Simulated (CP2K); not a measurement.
**BClF2 (SMILES FB(F)Cl): HF/3-21G**

Aim: the vertical ionisation energy of BClF2 at HF/3-21G, from 2 runs. 

Program for the calculation: CP2K 2026.2.

4 further runs of the same task are left out: 2 that didn't finish, 2 set aside as unsound or not needed.

### 1 The structure to begin with

The species is BClF2 (4 atoms), meant as a singlet with charge 0. As SMILES, `FB(F)Cl`. Geometry: relaxed at PBE0-D4/def2-TZVP.

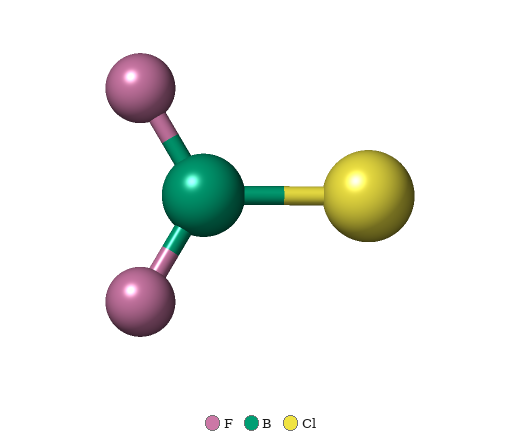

The structure, seen from a chosen angle (fluorine pink, boron teal, chlorine yellow).

### 2 A single-point energy at HF/3-21G

molecule.xyz reads:

```xyz
4

F     -0.173700    -1.254300    -0.546300
B     -0.067100    -0.041300    -0.062000
F     -1.011600     0.830100    -0.317700
Cl     1.307900     0.405300     0.905700
```

calc.inp reads:

```
&GLOBAL
    PROJECT_NAME calc
    RUN_TYPE ENERGY
    PRINT_LEVEL MEDIUM
&END GLOBAL

&FORCE_EVAL
    METHOD QUICKSTEP
    &DFT
        BASIS_SET_FILE_NAME ./3_21g.basis
        POTENTIAL_FILE_NAME POTENTIAL
        &QS
            METHOD GAPW
            EPS_DEFAULT 1.0E-10
        &END QS
        &MGRID
            CUTOFF 280
            REL_CUTOFF 50
            NGRIDS 4
        &END MGRID
        &POISSON
            PERIODIC NONE
            POISSON_SOLVER MULTIPOLE
        &END POISSON
        &SCF
            SCF_GUESS ATOMIC
            EPS_SCF 1.0E-07
            MAX_SCF 100
            ADDED_MOS 5
            &DIAGONALIZATION
                ALGORITHM STANDARD
            &END DIAGONALIZATION
            &MIXING
                METHOD DIRECT_P_MIXING
                ALPHA 0.4
            &END MIXING
        &END SCF
        &XC
            &XC_FUNCTIONAL NONE
            &END XC_FUNCTIONAL
            &HF
                FRACTION 1
                &SCREENING
                    EPS_SCHWARZ 1.0E-10
                &END SCREENING
                &MEMORY
                    MAX_MEMORY 1050
                &END MEMORY
            &END HF
        &END XC
        &PRINT
            &MOMENTS
                PERIODIC F
                REFERENCE COM
                MAX_MOMENT 1
            &END MOMENTS
            &MO ON
                ENERGIES T
                OCCUPATION_NUMBERS T
                NDIGITS 6
                &EACH
                    QS_SCF 0
                &END EACH
                ADD_LAST NUMERIC
            &END MO
            &LOWDIN ON
            &END LOWDIN
            &HIRSHFELD OFF
            &END HIRSHFELD
        &END PRINT
    &END DFT
    &SUBSYS
        &CELL
            ABC 9.3 9.1 8.5
            PERIODIC NONE
        &END CELL
        &TOPOLOGY
            COORD_FILE_NAME molecule.xyz
            COORD_FILE_FORMAT XYZ
            &CENTER_COORDINATES
            &END CENTER_COORDINATES
        &END TOPOLOGY
        &KIND F
            BASIS_SET 3-21G
            POTENTIAL ALL
            LEBEDEV_GRID 194
            RADIAL_GRID 100
        &END KIND
        &KIND B
            BASIS_SET 3-21G
            POTENTIAL ALL
            LEBEDEV_GRID 194
            RADIAL_GRID 100
        &END KIND
        &KIND Cl
            BASIS_SET 3-21G
            POTENTIAL ALL
            LEBEDEV_GRID 194
            RADIAL_GRID 100
        &END KIND
    &END SUBSYS
&END FORCE_EVAL
```

Started as:

```console
OMP_NUM_THREADS=1 cp2k.psmp -i calc.inp -o calc.out
```

The program printed:

```text
CP2K| version string:                                       CP2K version 2026.2
 CP2K| Input file name                                                  calc.inp

 GLOBAL| Basis set file name                                       ./3_21g.basis
 GLOBAL| Potential file name                                           POTENTIAL
 GLOBAL| Coordinate file name                                       molecule.xyz
 GLOBAL| Method name                                                        CP2K
 GLOBAL| Project name                                                       calc
 GLOBAL| Run type                                                         ENERGY
 GLOBAL| FFT library                                                       FFTW3
 GLOBAL| Diagonalization library                                       ScaLAPACK
 GLOBAL| Global print level                                               MEDIUM
 GLOBAL| Total number of message passing processes                             1
 GLOBAL| Number of threads for this process                                    1
 GLOBAL| CPU model name                                                  UNKNOWN

 CELL| Volume [angstrom^3]:                                           719.355000
 CELL| Vector a [angstrom]:       9.300     0.000     0.000   |a| =     9.300000
 CELL| Vector b [angstrom]:       0.000     9.100     0.000   |b| =     9.100000
 CELL| Vector c [angstrom]:       0.000     0.000     8.500   |c| =     8.500000
 CELL| Angle (b,c), alpha [degree]:                                    90.000000
 CELL| Angle (a,c), beta  [degree]:                                    90.000000
 CELL| Angle (a,b), gamma [degree]:                                    90.000000
 CELL| Numerically orthorhombic:                                             YES
 CELL| Periodicity                                                          NONE

 GENERATE|  Preliminary Number of Bonds generated:                             0
 GENERATE|  Achieved consistency in connectivity generation.

 PW_GRID| Information for grid number                                          1
 PW_GRID| Cutoff [a.u.]                                                     36.8
 PW_GRID| spherical cutoff:                                                   NO
 PW_GRID|   Bounds   1              0      49                Points:          50
 PW_GRID|   Bounds   2              0      49                Points:          50
 PW_GRID|   Bounds   3              0      49                Points:          50
 PW_GRID| Volume element (a.u.^3)  0.3884E-01     Volume (a.u.^3)      4854.4482
 PW_GRID| Grid span                                                    HALFSPACE

 DFT| Spin restricted Kohn-Sham (RKS) calculation                            RKS
 DFT| Multiplicity                                                             1
 DFT| Number of spin states                                                    1
 DFT| Charge                                                                   0
 DFT| Self-interaction correction (SIC)                                       NO
 DFT| Cutoffs: density                                              1.000000E-10
 DFT|          gradient                                             1.000000E-10
 DFT|          tau                                                  1.000000E-10
 DFT|          cutoff_smoothing_range                               0.000000E+00
 DFT| XC density smoothing                                                  NONE
 DFT| XC derivatives                                                          PW

 FUNCTIONAL| NO EXCHANGE-CORRELATION FUNCTIONAL USED.

 QS| Method:                                                                GAPW
 QS| Density plane wave grid type                        NON-SPHERICAL FULLSPACE
 QS| Number of grid levels:                                                    4
 QS| Density cutoff [a.u.]:                                                140.0
 QS| Multi grid cutoff [a.u.]: 1) grid level                               140.0
 QS|                           2) grid level                                46.7
 QS|                           3) grid level                                15.6
 QS|                           4) grid level                                 5.2
 QS| Grid level progression factor:                                          3.0
 QS| Relative density cutoff [a.u.]:                                        25.0
 QS| Interaction thresholds: eps_pgf_orb:                                1.0E-05
 QS|                         eps_filter_matrix:                          0.0E+00
 QS|                         eps_core_charge:                            1.0E-12
 QS|                         eps_rho_gspace:                             1.0E-10
 QS|                         eps_rho_rspace:                             1.0E-10
 QS|                         eps_gvg_rspace:                             1.0E-05
 QS|                         eps_ppl:                                    1.0E-02
 QS|                         eps_ppnl:                                   1.0E-07
 QS| GAPW|      One center basis from orbital basis primitives
 QS| GAPW|                   eps_fit:                                    1.0E-04
 QS| GAPW|                   eps_iso:                                    1.0E-12
 QS| GAPW|                   eps_svd:                                    1.0E-08
 QS| GAPW|                   eps_cpc:                                    1.0E-10
 QS| GAPW|   atom-r-grid: quadrature:                                     GC_LOG
 QS| GAPW|      atom-s-grid:  max l :                                          2
 QS| GAPW|      max_l_rho0 :                                                   2

 ATOMIC KIND INFORMATION
[... 186 lines left out ...]
  Step     Update method      Time    Convergence         Total energy    Change
[... 1 line left out ...]
  Decoupling Energy:                                               0.0000511231
[... 2 lines left out ...]
  Decoupling Energy:                                               0.0000438594
[... 1 line left out ...]
  Decoupling Energy:                                               0.0000491171
[... 1 line left out ...]
  Decoupling Energy:                                               0.0000529537
[... 1 line left out ...]
  Decoupling Energy:                                               0.0000546228
[... 1 line left out ...]
  Decoupling Energy:                                               0.0000550565
[... 1 line left out ...]
  Decoupling Energy:                                               0.0000549326
[... 1 line left out ...]
  Decoupling Energy:                                               0.0000528154
[... 1 line left out ...]
  Decoupling Energy:                                               0.0000528705
[... 1 line left out ...]
  Decoupling Energy:                                               0.0000528059
[... 1 line left out ...]
  Decoupling Energy:                                               0.0000528308
[... 1 line left out ...]
  Decoupling Energy:                                               0.0000528329
[... 1 line left out ...]
  Decoupling Energy:                                               0.0000528316
[... 1 line left out ...]
  Decoupling Energy:                                               0.0000528315
[... 1 line left out ...]
  Decoupling Energy:                                               0.0000528316
[... 1 line left out ...]
  Decoupling Energy:                                               0.0000528316
[... 2 lines left out ...]
  *** SCF run converged in    16 steps ***

  Electronic density on regular grids:        -28.6841315977       11.3158684023
  Core density on regular grids:               40.0000000000        0.0000000000
  Hard and soft densities (Lebedev):          -47.3394501175      -36.0235894833
  Total Rho_soft + Rho1_hard - Rho1_soft      -39.9999922319
  Total charge density (r-space):               0.0000077681
  Total Rho_soft + Rho0_soft (g-space):         0.0000074837

  Overlap energy of the core charge distribution:               0.00001350649334
  Self energy of the core charge distribution:               -424.22154357511255
  Core Hamiltonian energy:                                   -278.36285331705631
  Hartree energy:                                              65.69599552678942
  Exchange-correlation energy:                                  0.00000000000000
  Hartree-Fock Exchange energy:                               -51.63620214245650

  GAPW| Exc from hard and soft atomic rho1:                     0.00000000000000
  GAPW| local Eh = 1 center integrals:                          8.70110502183696

  Total energy:                                              -679.82348497950557

 MO| EIGENVALUES AND OCCUPATION NUMBERS
 MO|
 MO|  Index      Eigenvalue [a.u.]        Eigenvalue [eV]             Occupation
 MO|      1            -104.133837           -2833.625817               2.000000
 MO|      2             -26.232158            -713.813327               2.000000
 MO|      3             -26.231973            -713.808281               2.000000
[... 21 lines of this table left out ...]
 MO|     25               0.556135              15.133190               0.000000
 MO| Sum:                                                              40.000000
 MO| E(Fermi):           -0.502489 a.u.        -13.673409 eV
 MO| Band gap:            0.644434 a.u.         17.535942 eV

 !-----------------------------------------------------------------------------!
                     Mulliken Population Analysis

 #  Atom  Element  Kind  Atomic population                           Net charge
       1     F        1          9.356156                             -0.356156
       2     B        2          4.020265                              0.979735
       3     F        1          9.356228                             -0.356228
       4     Cl       3         17.267351                             -0.267351
 # Total charge                             40.000000                 -0.000000

 !-----------------------------------------------------------------------------!

 LOWDIN POPULATION ANALYSIS

 #  Atom  Element  Kind  Atomic population                           Net charge
       1     F        1          9.122135                             -0.122135
       2     B        2          4.720342                              0.279658
       3     F        1          9.122121                             -0.122121
       4     Cl       3         17.035402                             -0.035402
 # Total charge                             40.000000                 -0.000000

 ELECTRIC/MAGNETIC MOMENTS
  Reference Point [Bohr]              9.02588491      9.13056580      8.02871687
  Charges
    Electronic=    -40.00000000    Core=    40.00000000    Total=    -0.00000000
  Dipoles are based on the traditional operator.
  Dipole moment [Debye]
    X= -0.3049967E+00 Y= -0.9916361E-01 Z= -0.2170540E+00  Total=      0.3872582

 ENERGY| Total FORCE_EVAL ( QS ) energy [hartree]           -679.823484979505565

 MEMORY| Estimated peak process memory [MiB]                                 422

 -------------------------------------------------------------------------------
 ----                             MULTIGRID INFO                            ----
 -------------------------------------------------------------------------------
 count for grid        1:           3976          cutoff [a.u.]          140.00
 count for grid        2:            430          cutoff [a.u.]           46.67
 count for grid        3:            159          cutoff [a.u.]           15.56
 count for grid        4:             16          cutoff [a.u.]            5.19
 total gridlevel count  :           4581

 -------------------------------------------------------------------------------
 -                                                                             -
 -                                T I M I N G                                  -
 -                                                                             -
 -------------------------------------------------------------------------------
 SUBROUTINE                       CALLS  ASD         SELF TIME        TOTAL TIME
                                MAXIMUM       AVERAGE  MAXIMUM  AVERAGE  MAXIMUM
 CP2K                                 1  1.0    0.008    0.008    4.113    4.113
 qs_energies                          1  2.0    0.000    0.000    3.856    3.856
 scf_env_do_scf                       1  3.0    0.000    0.000    3.742    3.742
 scf_env_do_scf_inner_loop           16  4.0    0.001    0.001    3.742    3.742
 qs_ks_update_qs_env                 16  5.0    0.000    0.000    2.676    2.676
 rebuild_ks_matrix                   16  6.0    0.000    0.000    2.675    2.675
 qs_ks_build_kohn_sham_matrix        16  7.0    0.003    0.003    2.675    2.675
 fft_wrap_pw1pw2                    181  9.3    0.003    0.003    2.409    2.409
 fft_wrap_pw1pw2_140                 82 10.2    0.021    0.021    2.243    2.243
 fft3d_s                            182 11.3    1.331    1.331    1.339    1.339
 qs_rho_update_rho_low               17  5.0    0.000    0.000    1.137    1.137
 calculate_rho_elec                  17  6.0    0.044    0.044    1.134    1.134
 density_rs2pw                       17  7.0    0.001    0.001    1.036    1.036
 pw_gather_s                        100 10.8    0.857    0.857    0.857    0.857
 sum_up_and_integrate                16  8.0    0.000    0.000    0.691    0.691
 -------------------------------------------------------------------------------

 -------------------------------------------------------------------------------
```

Wall time 4.5 s (1 thread of Arm Neoverse V1, shared host); peak memory 0.41 GiB.

(Part 1 of 2 ends here.)
